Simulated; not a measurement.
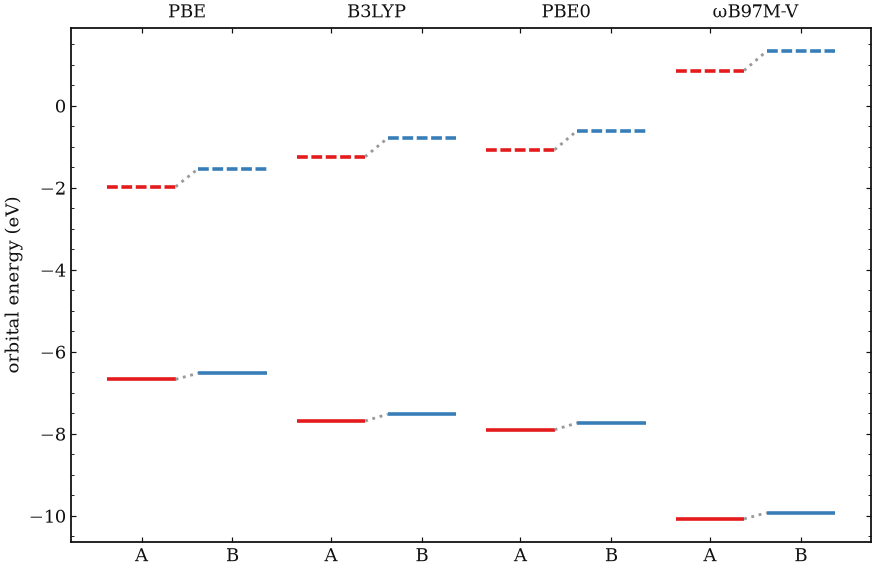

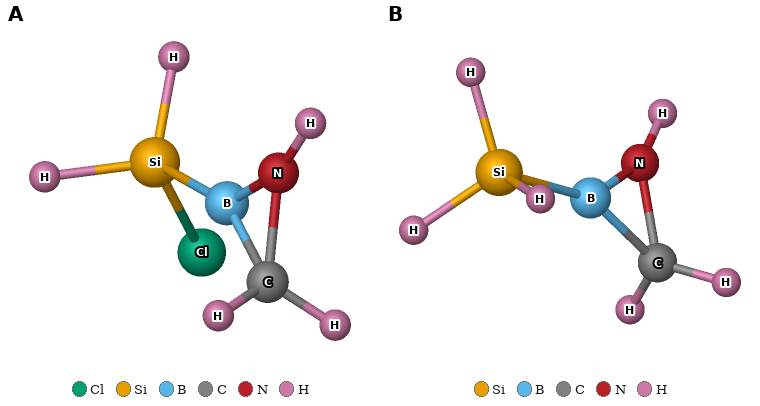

One change: A, CH₅BClNSi (SMILES Cl[SiH2]B1CN1), becomes B, CH₆BNSi (SMILES [SiH3]B1CN1). Cl on Si is replaced by H. HOMO (solid) and LUMO (dashed) computed in def2-TZVPP at PBE0-D4/def2-TZVP geometries, both minima by their frequencies, gas phase. Empty levels above zero depend strongly on the basis.

> What does the change do to HOMO and LUMO?

PBE: the HOMO rises by 0.15 eV, the LUMO rises by 0.44 eV, and the separation goes from 4.70 to 4.99 eV. B3LYP: the HOMO rises by 0.17 eV, the LUMO rises by 0.46 eV, and the separation goes from 6.44 to 6.73 eV. PBE0: the HOMO rises by 0.17 eV, the LUMO rises by 0.47 eV, and the separation goes from 6.83 to 7.13 eV. ωB97M-V: the HOMO rises by 0.15 eV, the LUMO rises by 0.48 eV, and the separation goes from 10.93 to 11.26 eV.

> Do the functionals agree on the effect?

They agree on the direction for both levels; the HOMO shift lies between 0.15 and 0.17 eV and the LUMO shift between 0.44 and 0.48 eV, while the separations themselves differ by up to 6.3 eV between functionals.

Caveats: one conformer of each flexible molecule.
